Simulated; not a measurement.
Geometry relaxation, with input and output: GeSiH5F3

GeSiH5F3, computed with RKS B3LYP/def2-SVP.

The input holds or restrains some coordinates. It belongs to a series of runs on one base structure; here: pulled along the bonds that form and break, towards end B. Figures and captions count atoms from 1; the log counts them from 0 in places.

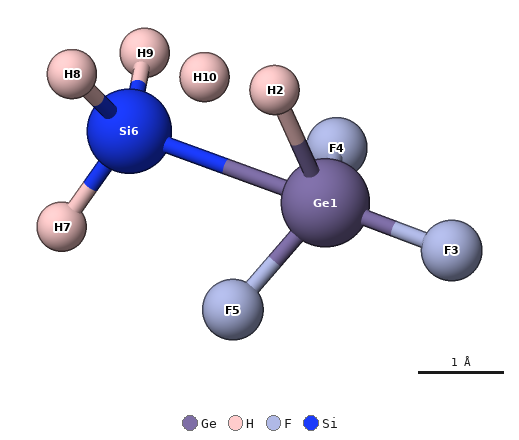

The starting structure (ball-and-stick view, seen at a tilt; atoms are numbered from 1 in the order of the input). Sticks mark near contacts. Bond lengths as drawn: F–Ge 1.68 Å, Ge–H 1.90 Å, Ge–Si 2.61 Å and H–Si 1.46 Å.

Results in brief

```tsv
quantity	value
outcome	converged under the restraints of the input
total energy	−72615.8483 eV
mean-field energy	−72615.8483 eV
largest force (length of the vector) at the end, held atoms and coordinates included	1.712 eV/Å
hardware	4 threads of AMD EPYC (Zen 5), 32 GiB of memory available, shared host
wall time	10 s (CPU time 36 s)
peak memory	0.34 GiB
```

Input file
```yaml
crystal:
  periodic: [false, false, false]
  atoms:
    - { symbol: Ge, position_ang: [0.0, 0.0, 0.0] }
    - { symbol: H, position_ang: [0.0, 0.0, 1.9] }
    - { symbol: F, position_ang: [1.5842, 0.0, -0.5594] }
    - { symbol: F, position_ang: [-0.7913, 1.3709, -0.5594] }
    - { symbol: F, position_ang: [-0.7913, -1.3709, -0.5594] }
    - { symbol: Si, position_ang: [-2.4768, 0.0, 0.823] }
    - { symbol: H, position_ang: [-3.2648, -0.9102, -0.0029] }
    - { symbol: H, position_ang: [-2.528, -0.4389, 2.2145] }
    - { symbol: H, position_ang: [-3.0252, 1.3491, 0.7184] }
    - { symbol: H, position_ang: [-0.97, 0.0, 1.9684] }
basis:
  gaussian: { orbitals: def2-SVP }
hamiltonian:
  xc: b3lyp
relax:
  f_tol: 0.15
  max_steps: 25
  restrain:
    - { distance: [0, 5], at: 2.31, k: 30.0 }
    - { distance: [9, 1], at: 0.66, k: 30.0 }
    - { distance: [0, 1], at: 2.75, k: 30.0 }
    - { distance: [9, 5], at: 2.66, k: 30.0 }
```

Command:
```bash
dft run input.yaml --threads 4 --pin off --max-ram 5120MiB --backend cpu --events-out ev --progress --plain --runs-dir out
```

The program's output
```
The last accepted step is kept in [file] (removed where the run ends without a failure and the disk answers)
Engine: dft, x86_64-unknown-linux-gnu
Functional definition: B3LYP
  parameter a0 = 0.2
  parameter ax = 0.72
  parameter ac = 0.81
  exchange = (1 - a0 - ax)*slater_x + ax*b88_x + a0*exact_x
  correlation = (1 - ac)*vwn_rpa_c + ac*lyp_c
1205 factors; integrals over basis functions are off by at most 5.2e-4 eV
mean field evaluation 1: about -72604.1966 eV, gradient 5.7e1 eV
mean field evaluation 2: about -72585.9288 eV, gradient 1.1e2 eV
mean field evaluation 4: about -72609.6963 eV, gradient 7.3e0 eV
mean field evaluation 8: about -72609.8114 eV, gradient 2.9e-1 eV
mean field evaluation 16: about -72609.8132 eV, gradient 1.7e-3 eV
mean field evaluation 32: about -72609.4684 eV, gradient 6.3e0 eV
mean field -72609.81322117 eV, -2668.3614191789 hartree, gradient 4.1e-5 eV, S^2 0.000000; 3 other end points of the search recorded, 0 dependent functions left out
the calculation of the forces begins
reference -72609.81347494 eV, -2668.3614285048 hartree; 39, 39 occupied and 78, 78 virtual orbitals, 1205 factors
relax step   1: F+E_penalty+E_count = -72609.81322117 eV  Δ(F+E_penalty+E_count) = +0.000e0 eV  max|allowed force component| = 4.127e0 eV/Å  E_restraint = 22.48187477 eV  max|allowed force component, restraints' pulls added| = 3.180e1 eV/Å  Δτ_max = 0.0000 Å  (105 SCF iters, accepted)
  distance Ge 0 - Si 5 = 2.6100 Å
  distance H 9 - H 1 = 0.9724 Å
  distance Ge 0 - H 1 = 1.9000 Å
  distance H 9 - Si 5 = 1.8927 Å
these checks for a lower state are left out or cut short: starts, cluster_reference, orbital_swaps, neighbouring_geometries, increment
1205 factors; integrals over basis functions are off by at most 3.6e-4 eV
mean field -72611.68163949 eV, -2668.4300822857 hartree, gradient 1.2e-5 eV, S^2 0.000000; 0 other end points of the search recorded, 0 dependent functions left out
[... from here on the field's lines of each further geometry are left out, up to the last ...]
relax step   2: F+E_penalty+E_count = -72611.68163949 eV  Δ(F+E_penalty+E_count) = -1.868e0 eV  max|allowed force component| = 4.171e0 eV/Å  E_restraint = 9.36834842 eV  max|allowed force component, restraints' pulls added| = 1.810e1 eV/Å  Δτ_max = 0.1936 Å  (34 SCF iters, accepted)
relax step   3: F+E_penalty+E_count = -72612.48117369 eV  Δ(F+E_penalty+E_count) = -7.995e-1 eV  max|allowed force component| = 4.069e0 eV/Å  E_restraint = 2.73499527 eV  max|allowed force component, restraints' pulls added| = 9.576e0 eV/Å  Δτ_max = 0.1945 Å  (30 SCF iters, accepted)
relax step   4: F+E_penalty+E_count = -72613.68017544 eV  Δ(F+E_penalty+E_count) = -1.199e0 eV  max|allowed force component| = 3.737e0 eV/Å  E_restraint = 0.38217199 eV  max|allowed force component, restraints' pulls added| = 3.484e0 eV/Å  Δτ_max = 0.1947 Å  (32 SCF iters, accepted)
relax step   5: F+E_penalty+E_count = -72614.62190408 eV  Δ(F+E_penalty+E_count) = -9.417e-1 eV  max|allowed force component| = 2.558e0 eV/Å  E_restraint = 0.04203166 eV  max|allowed force component, restraints' pulls added| = 1.201e0 eV/Å  Δτ_max = 0.1930 Å  (35 SCF iters, accepted)
relax step   6: F+E_penalty+E_count = -72615.10715094 eV  Δ(F+E_penalty+E_count) = -4.852e-1 eV  max|allowed force component| = 1.380e0 eV/Å  E_restraint = 0.08158773 eV  max|allowed force component, restraints' pulls added| = 1.230e0 eV/Å  Δτ_max = 0.2000 Å  (30 SCF iters, accepted)
relax step   7: F+E_penalty+E_count = -72615.40113471 eV  Δ(F+E_penalty+E_count) = -2.940e-1 eV  max|allowed force component| = 1.585e0 eV/Å  E_restraint = 0.11195266 eV  max|allowed force component, restraints' pulls added| = 1.717e0 eV/Å  Δτ_max = 0.1949 Å  (28 SCF iters, accepted)
relax step   8: F+E_penalty+E_count = -72615.56573049 eV  Δ(F+E_penalty+E_count) = -1.646e-1 eV  max|allowed force component| = 1.589e0 eV/Å  E_restraint = 0.08009398 eV  max|allowed force component, restraints' pulls added| = 1.188e0 eV/Å  Δτ_max = 0.1948 Å  (29 SCF iters, accepted)
relax step   9: F+E_penalty+E_count = -72615.67505345 eV  Δ(F+E_penalty+E_count) = -1.093e-1 eV  max|allowed force component| = 1.404e0 eV/Å  E_restraint = 0.07160432 eV  max|allowed force component, restraints' pulls added| = 8.692e-1 eV/Å  Δτ_max = 0.1998 Å  (27 SCF iters, accepted)
relax step  10: F+E_penalty+E_count = -72615.78066002 eV  Δ(F+E_penalty+E_count) = -1.056e-1 eV  max|allowed force component| = 1.341e0 eV/Å  E_restraint = 0.07523686 eV  max|allowed force component, restraints' pulls added| = 4.390e-1 eV/Å  Δτ_max = 0.1908 Å  (27 SCF iters, accepted)
relax step  11: F+E_penalty+E_count = -72615.83643753 eV  Δ(F+E_penalty+E_count) = -5.578e-2 eV  max|allowed force component| = 1.309e0 eV/Å  E_restraint = 0.06477342 eV  max|allowed force component, restraints' pulls added| = 1.599e-1 eV/Å  Δτ_max = 0.1997 Å  (28 SCF iters, accepted)
the calculation of the forces begins
reference -72615.84828193 eV, -2668.5832035712 hartree; 39, 39 occupied and 78, 78 virtual orbitals, 1205 factors
relax step  12: F+E_penalty+E_count = -72615.84803551 eV  Δ(F+E_penalty+E_count) = -1.160e-2 eV  max|allowed force component| = 1.395e0 eV/Å  E_restraint = 0.06034619 eV  max|allowed force component, restraints' pulls added| = 5.233e-2 eV/Å  Δτ_max = 0.1364 Å  (28 SCF iters, accepted)
  distance Ge 0 - Si 5 = 2.3339 Å
  distance H 9 - H 1 = 0.7176 Å
  distance Ge 0 - H 1 = 2.7582 Å
  distance H 9 - Si 5 = 2.6683 Å
1205 factors; integrals over basis functions are off by at most 3.3e-4 eV
mean field evaluation 128: about -72615.8367 eV, gradient 3.5e-1 eV
```

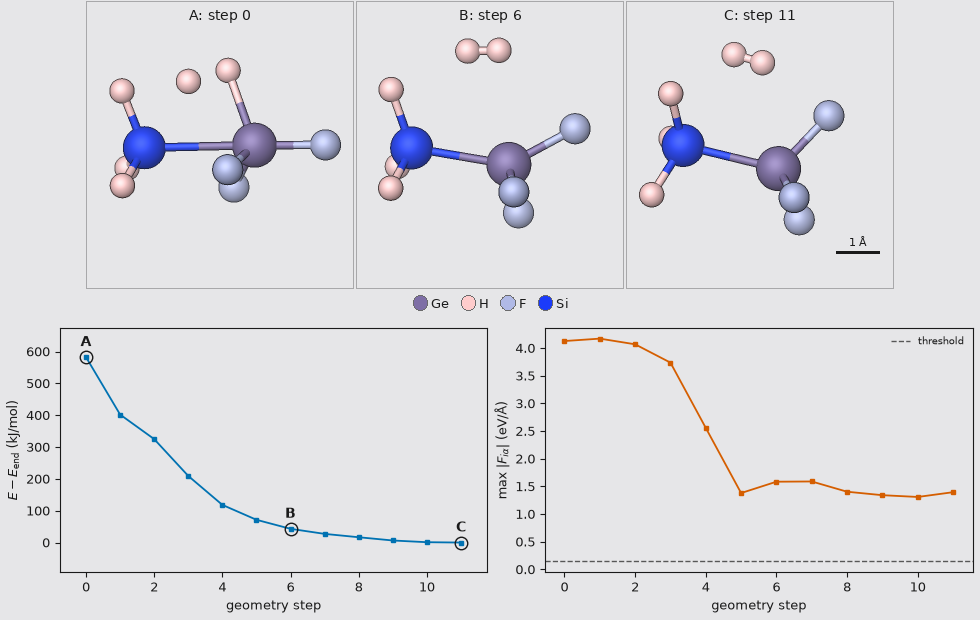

Frames of the restrained relaxation (ball-and-stick view, seen at a tilt) above the curves, on which the letters mark them (the first geometry is step 0 here and step 1 in the log).

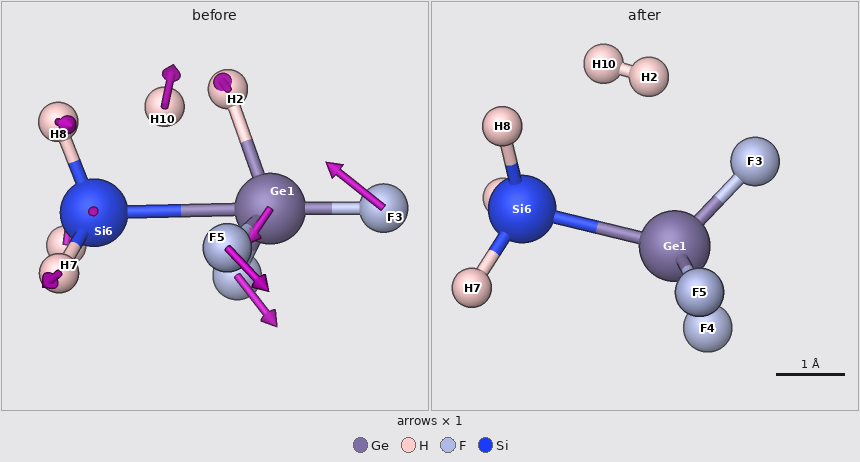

Before (left) and after (right) the restrained relaxation, at one scale (ball-and-stick view, seen at a tilt). The pink arrows give the displacements, at true length. Over 11 geometry steps the energy falls by 582.3 kJ/mol. Largest force component: 4.1 eV/Å at the start, 1.4 eV/Å at the end. The largest move after the best rigid fit is that of F3, 1.11 Å. By element the largest moves are F 1.11 Å, H 0.97 Å, Ge 0.71 Å, Si 0.13 Å. Among the contacts that change: Ge1–H2 1.900 → 2.758 Å, Ge1–Si6 2.610 → 2.334 Å, H2–H10 0.972 → 0.718 Å, Ge1–F3 1.680 → 1.737 Å. New bonds form: H2–H10 (0.97 → 0.72 Å). Among the angles that change: F3–Ge1–Si6 178.9° → 118.8°, F5–Ge1–Si6 70.0° → 112.8°, F4–Ge1–Si6 70.0° → 111.7°. (Atoms are counted from 1 in the order of the input.)

```
mean field -72615.84803551 eV, -2668.5831945154 hartree, gradient 1.0e-5 eV, S^2 0.000000; 1 other end points of the search recorded, 0 dependent functions left out
the calculation of the forces begins
reference -72615.84828193 eV, -2668.5832035712 hartree; 39, 39 occupied and 78, 78 virtual orbitals, 1205 factors
Total energy: -72615.84828193 eV, -2668.5832035712 hartree
Atom 0 at    -0.551557    -0.144694    -0.435408 Å, force     0.505502    -0.039478    -0.628640 eV/Å
Atom 1 at    -0.043913     0.453916     2.208727 Å, force     1.395445    -0.204157    -0.815484 eV/Å
Atom 2 at     0.994032    -0.139231     0.357439 Å, force    -0.009520    -0.002856     0.017083 eV/Å
Atom 3 at    -0.472839     1.217575    -1.504610 Å, force     0.008354     0.015417    -0.002778 eV/Å
Atom 4 at    -0.468666    -1.527089    -1.476720 Å, force     0.000477    -0.029953     0.004207 eV/Å
Atom 5 at    -2.486237    -0.108650     0.869421 Å, force    -0.715591    -0.039156     0.234138 eV/Å
Atom 6 at    -3.591470    -0.468135    -0.059610 Å, force    -0.005471     0.002044    -0.007515 eV/Å
Atom 7 at    -2.368114    -1.111830     1.955229 Å, force     0.002602    -0.014641    -0.001295 eV/Å
Atom 8 at    -2.667976     1.270446     1.386720 Å, force     0.004841    -0.011246     0.009047 eV/Å
Atom 9 at    -0.606461     0.557693     2.642013 Å, force    -1.186638     0.324026     1.191237 eV/Å
Dipole moment:    -0.622058     0.017595     0.538303 e Å
```

Trajectory as extended XYZ (Å, eV, eV/Å), 10 of the 12 frames kept, from step=1 to step=12
```
10
Properties=species:S:1:pos:R:3:forces:R:3 step=1 energy=-72609.81322
Ge    0.0000    0.0000    0.0000   -3.6527   0.0061   1.4483
H     0.0000    0.0000    1.9000   -1.3661   0.1025   3.1595
F     1.5842    0.0000   -0.5594    1.4336   0.0051  -0.0036
F    -0.7913    1.3709   -0.5594    0.3591   3.6560  -2.4968
F    -0.7913   -1.3709   -0.5594    0.4211  -3.7683  -2.4018
Si   -2.4768    0.0000    0.8230   -0.6576   0.4682  -2.5446
H    -3.2648   -0.9102   -0.0029   -0.7913  -0.3850  -0.0477
H    -2.5280   -0.4389    2.2145    0.6566  -0.2872   1.3330
H    -3.0252    1.3491    0.7184   -0.5300   0.5313   0.3052
H    -0.9700    0.0000    1.9684    4.1273  -0.3287   1.2484
10
Properties=species:S:1:pos:R:3:forces:R:3 step=2 energy=-72611.68164
Ge   -0.0733    0.0000   -0.1067   -0.5583  -0.0279   2.6809
H    -0.0288    0.0010    2.0915   -0.0690   0.0883   1.6840
F     1.5802    0.0001   -0.5546    0.4906   0.0011  -0.1426
F    -0.7980    1.4149   -0.5934   -0.3548   4.1043  -2.9252
F    -0.7973   -1.4159   -0.5923   -0.2951  -4.1711  -2.8035
Si   -2.5098    0.0032    0.7224    0.5699   0.2467   1.5180
H    -3.2810   -0.9216   -0.0126   -1.1185  -0.8783  -0.9473
H    -2.5206   -0.4355    2.2053    0.2617   0.0826  -0.6054
H    -3.0327    1.3572    0.7188   -0.4466   0.6448  -0.0725
H    -0.8021   -0.0033    2.0647    1.5200  -0.0906   1.6136
10
Properties=species:S:1:pos:R:3:forces:R:3 step=3 energy=-72612.48117
Ge   -0.1553   -0.0003   -0.1949    0.5401  -0.0015   2.8099
H    -0.0080    0.0021    2.2650    4.0686   0.0924   1.0546
F     1.5642    0.0000   -0.5546   -0.8809  -0.0020   0.1167
F    -0.8086    1.4773   -0.6494   -0.0032   3.4032  -2.6503
F    -0.8070   -1.4796   -0.6458    0.0257  -3.4701  -2.5082
Si   -2.5101    0.0052    0.6504    0.7548   0.3384   3.2280
H    -3.2972   -0.9357   -0.0353   -1.0456  -0.9282  -1.1194
H    -2.5217   -0.4323    2.1773    0.0792   0.1671  -1.2101
H    -3.0366    1.3653    0.7123   -0.3359   0.4671  -0.2488
H    -0.6828   -0.0021    2.2183   -3.2029  -0.0664   0.5276
10
Properties=species:S:1:pos:R:3:forces:R:3 step=5 energy=-72614.62190
Ge   -0.3932    0.0007   -0.1893    0.6366   0.0115  -1.4314
H     0.1776    0.0162    2.5154    2.5575   0.1327   0.4930
F     1.3544    0.0004   -0.4048   -0.9776   0.0108   0.7340
F    -0.7177    1.5935   -0.9365    0.3765  -0.7602  -0.3255
F    -0.7101   -1.6085   -0.9003    0.4115   0.6829  -0.2696
Si   -2.5472    0.0083    0.7167   -0.7197   0.0331   1.3793
H    -3.3197   -0.9376   -0.1082   -0.0760  -0.0192  -0.2216
H    -2.5275   -0.4573    2.1475   -0.0686  -0.0002  -0.2812
H    -3.0612    1.3980    0.6777   -0.0263   0.0210  -0.0567
H    -0.5186   -0.0136    2.4250   -2.1139  -0.1125  -0.0203
10
Properties=species:S:1:pos:R:3:forces:R:3 step=6 energy=-72615.10715
Ge   -0.4453   -0.0038   -0.2630    1.0794  -0.0525  -1.2620
H     0.1650    0.0006    2.4311    1.3798  -0.0068   0.0077
F     1.3230    0.0141   -0.2078   -1.2199  -0.0050   0.5176
F    -0.6947    1.5341   -1.1185    0.2259  -0.8469  -0.1201
F    -0.6634   -1.5625   -1.0864    0.2679   0.7848  -0.1241
Si   -2.5360   -0.0076    0.7796   -0.6050   0.0171   1.0325
H    -3.3273   -0.9218   -0.0631   -0.1353  -0.0318  -0.2026
H    -2.5362   -0.4876    2.2005    0.0175   0.0120  -0.2710
H    -2.9951    1.3981    0.7287   -0.0931   0.0734  -0.0134
H    -0.5531    0.0364    2.5421   -0.9173   0.0557   0.4355
10
Properties=species:S:1:pos:R:3:forces:R:3 step=7 energy=-72615.40113
Ge   -0.5005   -0.0194   -0.3115    1.5850  -0.0595  -0.9642
H     0.1738    0.0080    2.3531    0.7920   0.0186  -0.0297
F     1.2577    0.0155   -0.0241   -1.4385  -0.0336   0.2438
F    -0.6613    1.4772   -1.2363    0.0883  -0.7740  -0.0200
F    -0.6067   -1.5328   -1.2184    0.1088   0.7962   0.0385
Si   -2.5381   -0.0037    0.8370   -0.6249  -0.0419   0.4459
H    -3.3236   -0.8900   -0.0501   -0.1728  -0.0205  -0.0639
H    -2.5394   -0.5123    2.2379    0.0479   0.0056  -0.1677
H    -2.9992    1.4022    0.7641   -0.0453   0.0631   0.0687
H    -0.5259    0.0554    2.5914   -0.3405   0.0460   0.4487
10
Properties=species:S:1:pos:R:3:forces:R:3 step=8 energy=-72615.56573
Ge   -0.5365   -0.0254   -0.3257    1.5892  -0.0457  -0.8469
H     0.2160    0.0454    2.3250    1.2694   0.0494  -0.2116
F     1.1733    0.0132    0.1515   -1.1882  -0.0201  -0.0054
F    -0.6204    1.4246   -1.3179    0.0320  -0.6448   0.0835
F    -0.5566   -1.4992   -1.2860    0.0275   0.6533   0.1174
Si   -2.5518   -0.0050    0.8539   -0.7547  -0.0290   0.1579
H    -3.3723   -0.8670   -0.0369   -0.1136   0.0269   0.0261
H    -2.5239   -0.5363    2.2375    0.0516  -0.0328  -0.0453
H    -3.0109    1.4056    0.8050   -0.0095   0.0261   0.0830
H    -0.4801    0.0439    2.5369   -0.9039   0.0168   0.6414
10
Properties=species:S:1:pos:R:3:forces:R:3 step=10 energy=-72615.78066
Ge   -0.5458   -0.1050   -0.3890    0.8495   0.0046  -0.6011
H     0.1020    0.2772    2.2744    1.3412   0.0062  -0.5208
F     1.0617   -0.0676    0.3013   -0.4182  -0.0218  -0.0863
F    -0.5591    1.2841   -1.4350    0.0410  -0.1214   0.0055
F    -0.4897   -1.4944   -1.4284    0.0346   0.0672   0.0090
Si   -2.5213   -0.0680    0.8509   -0.8475   0.0650   0.4253
H    -3.5277   -0.6629   -0.0858    0.0815   0.1059   0.1412
H    -2.4233   -0.8489    2.1229   -0.0428   0.0473  -0.2702
H    -2.8228    1.3790    1.1228    0.0817  -0.2977  -0.0243
H    -0.5374    0.3066    2.6092   -1.1211   0.1448   0.9217
10
Properties=species:S:1:pos:R:3:forces:R:3 step=11 energy=-72615.83644
Ge   -0.5508   -0.1307   -0.4359    0.6157  -0.0672  -0.5771
H    -0.0248    0.3858    2.2200    1.3092  -0.1036  -0.7687
F     1.0084   -0.1213    0.3375   -0.1066   0.0020  -0.0170
F    -0.4954    1.2454   -1.4903    0.0075  -0.0216  -0.0032
F    -0.4682   -1.5089   -1.4847   -0.0046   0.0166   0.0164
Si   -2.4854   -0.0921    0.8695   -0.8515  -0.0634   0.2578
H    -3.5628   -0.5537   -0.0585    0.0606   0.0645   0.0756
H    -2.3791   -1.0052    2.0396    0.0112   0.0158  -0.1242
H    -2.7179    1.3206    1.2824    0.0464  -0.0967  -0.0042
H    -0.5871    0.4600    2.6636   -1.0879   0.2536   1.1448
10
Properties=species:S:1:pos:R:3:forces:R:3 step=12 energy=-72615.84804
Ge   -0.5516   -0.1447   -0.4354    0.5055  -0.0395  -0.6286
H    -0.0439    0.4539    2.2087    1.3954  -0.2042  -0.8155
F     0.9940   -0.1392    0.3574   -0.0095  -0.0029   0.0171
F    -0.4728    1.2176   -1.5046    0.0084   0.0154  -0.0028
F    -0.4687   -1.5271   -1.4767    0.0005  -0.0300   0.0042
Si   -2.4862   -0.1086    0.8694   -0.7156  -0.0392   0.2341
H    -3.5915   -0.4681   -0.0596   -0.0055   0.0020  -0.0075
H    -2.3681   -1.1118    1.9552    0.0026  -0.0146  -0.0013
H    -2.6680    1.2704    1.3867    0.0048  -0.0112   0.0090
H    -0.6065    0.5577    2.6420   -1.1866   0.3240   1.1912
```
